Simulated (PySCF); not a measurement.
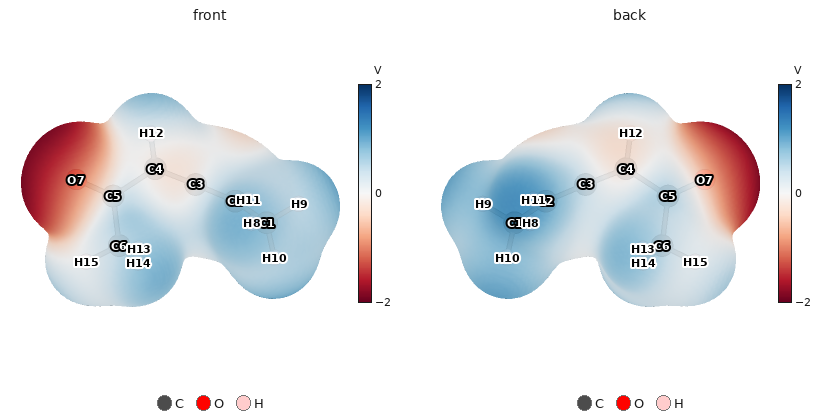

The picture shows: C₆H₈O (SMILES CC=C=CC(C)=O). The electrostatic potential painted on the density surface at 0.002 e/bohr³, seen from the front and from behind; red is negative and blue positive.

Geometry: GFN2-xTB.

All numbers below come from PBE0/pcSseg-1, SCF density, gas phase, non-relativistic in PySCF 2.14.0.

```xyz
15

C     2.2270   -0.6142    1.0270
C     1.5774   -0.3235   -0.2927
C     0.6052    0.5136   -0.4648
C    -0.3945    1.3386   -0.6201
C    -1.8142    0.9466   -0.5166
C    -2.0703   -0.4974   -0.1601
O    -2.7044    1.7452   -0.6967
H     1.7591   -0.0430    1.8241
H     3.2853   -0.3596    0.9833
H     2.1448   -1.6766    1.2540
H     1.9797   -0.8585   -1.1445
H    -0.2223    2.3834   -0.8460
H    -1.5213   -1.1530   -0.8313
H    -1.7216   -0.6834    0.8539
H    -3.1344   -0.7102   -0.2187
```

> Where is the surface potential most negative and most positive?

The most negative region (about −1.8 V) lies over O7, the most positive (about +1.2 V) over H11. O7 is a likely acceptor of a hydrogen bond.

> How polar is the molecule by this calculation?

Its dipole moment is 4.24 D.

Run time: a run of the PBE0/pcSseg-1 NMR shielding calculation behind this (15 atoms in its input) took 20 s (wall time) on one thread of AMD EPYC 7R13, with a peak memory of 0.72 GiB. The host was shared, so the time is rough.
